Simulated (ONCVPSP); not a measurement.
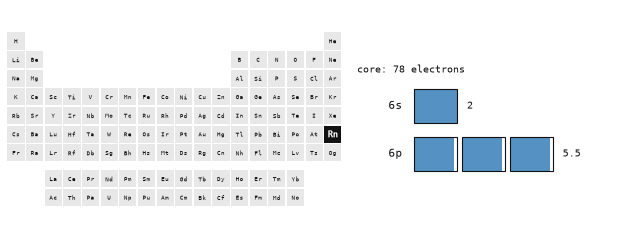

Left, the place of radon in the periodic table; right, the valence shells of the reference configuration: a box for each of the 2l + 1 orbitals, shaded by the share of the shell that is filled, with the electron count at the right.

**Pseudopotential generation for Rn**

Radon (Rn, Z = 86), core [Xe] 4f14 5d10, reference valence 6s2 6p5.5 (an ion of charge +0.5), valence charge 8. Level asked for: ONCV potential, PBEsol, scalar-relativistic, made with ONCVPSP 4.0.1.

The input:
```
# ATOM AND REFERENCE CONFIGURATION
# atsym  z   nc   nv     iexc    psfile
  Rn 86.00   13    2  -116133      upf
#
#   n    l    f
    1    0    2.00
    2    0    2.00
    2    1    6.00
    3    0    2.00
    3    1    6.00
    3    2   10.00
    4    0    2.00
    4    1    6.00
    4    2   10.00
    4    3   14.00
    5    0    2.00
    5    1    6.00
    5    2   10.00
    6    0    2.00
    6    1    5.50
#
# PSEUDOPOTENTIAL AND OPTIMIZATION
# lmax
    2
#
#   l,   rc,      ep,       ncon, nbas, qcut
    0    1.30    0.00    4    8    5.40
    1    1.85    0.00    4    8    4.50
    2    1.90    0.12    4    7    5.10
#
# LOCAL POTENTIAL
# lloc, lpopt,  rc(5),   dvloc0
    4    5    1.10    0.00
#
# VANDERBILT-KLEINMAN-BYLANDER PROJECTORs
# l, nproj, debl
    0    2    2.00
    1    2    0.70
    2    2    1.00
#
# MODEL CORE CHARGE
# icmod, fcfact, rcfact
    2    0.55    0.80
#
# LOG DERIVATIVE ANALYSIS
# epsh1, epsh2, depsh
   -2.00    5.00    0.02
#
# OUTPUT GRID
# rlmax, drl
    6.00    0.01
#
# TEST CONFIGURATIONS
# ncnf
    4
# nvcnf
#   n    l    f
    2
    6    0    2.00
    6    1    6.00
#
    2
    6    0    2.00
    6    1    5.00
#
    2
    6    0    2.00
    6    1    4.00
#
    2
    6    0    1.00
    6    1    6.00
#
```

Hardware: 1 CPU thread, shared host.

Run as:
```bash
oncvpsp.x < Rn.dat > Rn.out
```

The program's output (extracts):
```
ONCVPSP  (Optimized Norm-Conservinng Vanderbilt PSeudopotential)
scalar-relativistic version 4.0.1

#   n    l    f        energy (Ha)
    1    0    2.00    -3.6243826E+03
    2    0    2.00    -6.6012836E+02
    2    1    6.00    -5.5960027E+02
    3    0    2.00    -1.6201598E+02
    3    1    6.00    -1.3360535E+02
    3    2   10.00    -1.0643992E+02
    4    0    2.00    -3.8737983E+01
    4    1    6.00    -2.9439751E+01
    4    2   10.00    -1.9245351E+01
    4    3   14.00    -8.1314716E+00
    5    0    2.00    -7.5776089E+00
    5    1    6.00    -4.8612902E+00
    5    2   10.00    -1.8662325E+00
    6    0    2.00    -9.6568158E-01
    6    1    5.50    -4.3182030E-01

Reference configufation results
  iterations    25
  all-electron total energy (Ha)   -2.35503643D+04

Begin loop to  construct optimized pseudo wave functions
and semi-local pseudopoentials for all angular momenta

   Wellstate for l =  0  n =  7
     eigenvalue =   1.0343
     asymptotic potential =   1.5343
     half-point radius =  2.6478

Calculating optimized projector #   1

 for l=   0

    Fraction of norm inside rc  0.154823
    Optimizing pswf for qcut=   5.42 a_B^-1,  ecut=  14.67 Ha

optimize: ERROR ps0norm > uunorm, code will stop
```

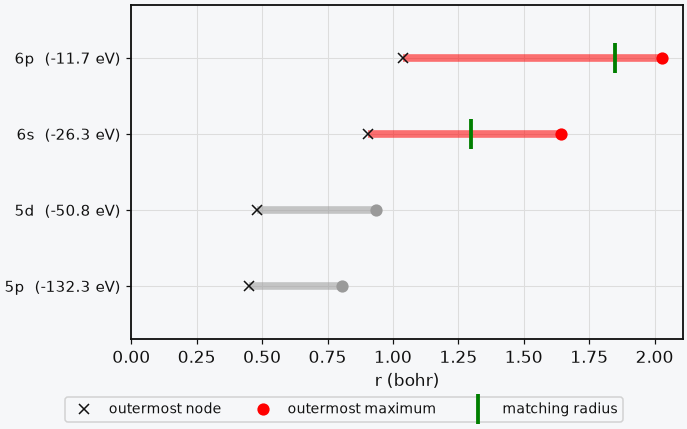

Outer shells of the all-electron reference atom: each bar runs from the outermost node (or the nucleus) to the outermost maximum of u(r); the tick is the radius chosen for the pseudo-wave. Shells without a tick have no pseudo-wave of their own. Levels, nodes and maxima are from ld1.x, scalar-relativistic.

- Radii against the shells: 6s: 1.30 bohr, between node and maximum; 6p: 1.85 bohr, between node and maximum.

Outcome:

| quantity | value |
| --- | --- |
| outcome | ended with an error |

Diagnosis:

The generator stopped with the message “optimize: ERROR ps0norm > uunorm, code will stop”. In words: the continuity conditions at rc already need more norm inside rc than the all-electron wave has, so norm conservation cannot be met. It was at work on the s channel when it stopped.

Run time: the ONCVPSP run behind this lasted 0.31 s of wall time on one thread (processor not recorded).
